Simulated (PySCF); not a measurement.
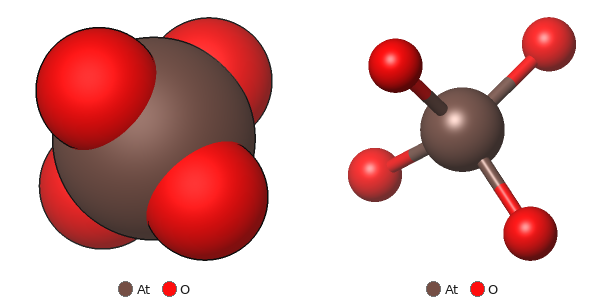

Two views of one molecule.

The species has charge −1 and is a spin singlet. The geometry was computed by an optimisation with PBE0/def2-SVPD with core potentials.

Identify the structure.

The species is AtO₄⁻. The point group is Td. Coordination: 1 At tetrahedral.

The run behind this (5 atoms in its input) took 21 s (wall time) on 4 threads (processor not recorded).
